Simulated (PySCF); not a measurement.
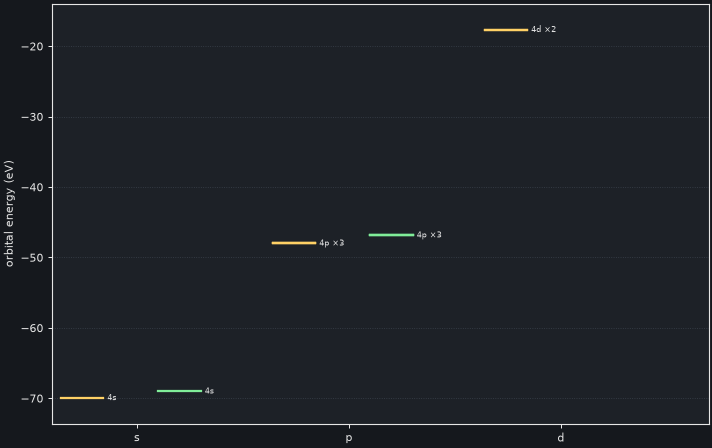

Fig. 1: Orbital energies of the mean field, from the top down to −70.0 eV, by angular momentum, α spin at the left of each column and β at the right; ×n counts the orbitals under one label. The highest filled orbital is 4d α at −17.6 eV, the lowest empty one d α at −16.8 eV.

Atomic calculation for Zr²⁺

System: Zr²⁺, configuration 1s2 2s2 2p6 3s2 3p6 3d10 4s2 4p6 4d2, multiplicity 3.
Method: unrestricted PBE, jorge-DZP-DKH, spin-free X2C-1e, Gaussian nucleus (PySCF).

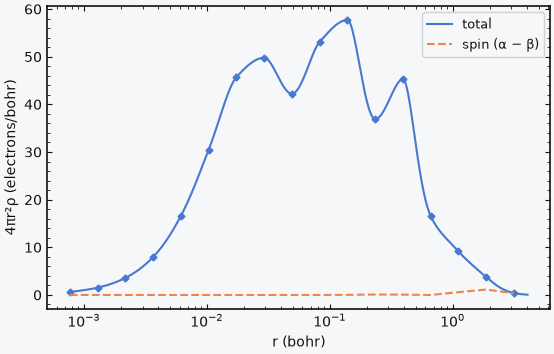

Fig. 2: Spherically averaged radial density 4πr²ρ of the mean field and its spin part; markers are the stored points, which are sparse, and the line is a monotone interpolation between them. The largest stored value is 57.7 electrons/bohr at r = 0.14 bohr. Root-mean-square radii of the shells: 3s 0.491, 3d 0.497, 3p 0.499, 4s 1.29, 4p 1.45, 4d 2.23 bohr.

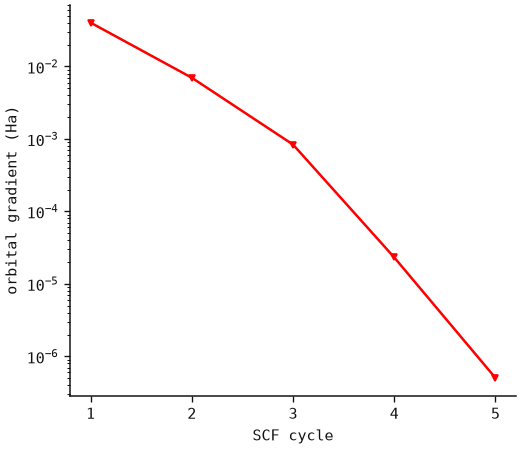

Fig. 3: Convergence: orbital gradient against the SCF cycle. The residual falls at every step. It goes from 0.040 to 5.0×10⁻⁷ in 5 steps.

These pictures come from the run below.

### Input file
```python
from pyscf import gto, scf, dft, mp, cc
import basis_set_exchange as bse
mol = gto.M(atom="Zr 0 0 0", charge=2, spin=2, symmetry="D2h",
            basis=gto.basis.parse(bse.get_basis("jorge-DZP-DKH", elements=["Zr"], fmt="nwchem", header=False)),
            nucmod="G")
mf = dft.UKS(mol, xc="PBE").sfx2c1e()
mf.irrep_nelec = {'Ag': (7, 6), 'B1g': (2, 1), 'B2g': (1, 1), 'B3g': (1, 1), 'B1u': (3, 3), 'B2u': (3, 3), 'B3u': (3, 3)}
mf.kernel()
```

The script is an equivalent of what the driver set up; the driver started from orbitals of its own, so the log can be shorter than this script's would be, and it computed the properties (radii, ⟨L²⟩, response) afterwards. It held the occupations shell by shell, which the script's counts by irreducible representation don't always enforce.

The run was one of a batch that the task file lists, launched with:
```bash
OMP_NUM_THREADS=1 python <driver script> TASK.json OUT
```

### The program's output (extracts)
```
damping factor = 0
level_shift factor = 0
DIIS = <class 'pyscf.scf.diis.CDIIS'>
diis_start_cycle = 1
diis_space = 10
diis_damp = 0
SCF conv_tol = 1e-09
SCF conv_tol_grad = None
number electrons alpha = 20  beta = 18
XC functionals = PBE
    J. P. Perdew, K. Burke, and M. Ernzerhof.,  Phys. Rev. Lett. 77, 3865 (1996)
    J. P. Perdew, K. Burke, and M. Ernzerhof.,  Phys. Rev. Lett. 78, 1396 (1997)
    J. P. Perdew, K. Burke, and M. Ernzerhof.,  Phys. Rev. Lett. 77, 3865 (1996)
    J. P. Perdew, K. Burke, and M. Ernzerhof.,  Phys. Rev. Lett. 78, 1396 (1997)
cycle= 1 E= -3596.81836224968  delta_E= -0.0122  |g|= 0.0403  |ddm|= 0.154
cycle= 2 E= -3596.81842225784  delta_E= -6e-05  |g|= 0.007  |ddm|= 0.0151
cycle= 3 E= -3596.81842566323  delta_E= -3.41e-06  |g|= 0.000837  |ddm|= 0.00446
cycle= 4 E= -3596.81842579344  delta_E= -1.3e-07  |g|= 2.32e-05  |ddm|= 0.000876
cycle= 5 E= -3596.81842579354  delta_E= -9.6e-11  |g|= 5.04e-07  |ddm|= 2.86e-05
converged SCF energy = -3596.81842579354  <S^2> = 2.0006073  2S+1 = 3.0004048
```

### Key numbers

- outcome: converged
- total energy: −3596.8184 hartree
- ⟨S²⟩: 2.001
- ⟨L²⟩: 12.00
- SCF iterations: 5
- hardware: 1 thread of INTEL XEON PLATINUM @ 2.30GHz, 23 GiB of memory available, shared host

### Notes

Radii and densities are those of the two-component orbitals, without the picture-change correction, so the innermost s shells come out slightly too small (about 1 % for 1s near Z = 40, more for heavier atoms).

Time and hardware: the PySCF run behind this took 0.38 s of wall time on one thread of Intel Xeon Platinum 8581C. The machine was shared, so the time is rough. Work shared with other runs, such as the integrals, isn't counted.
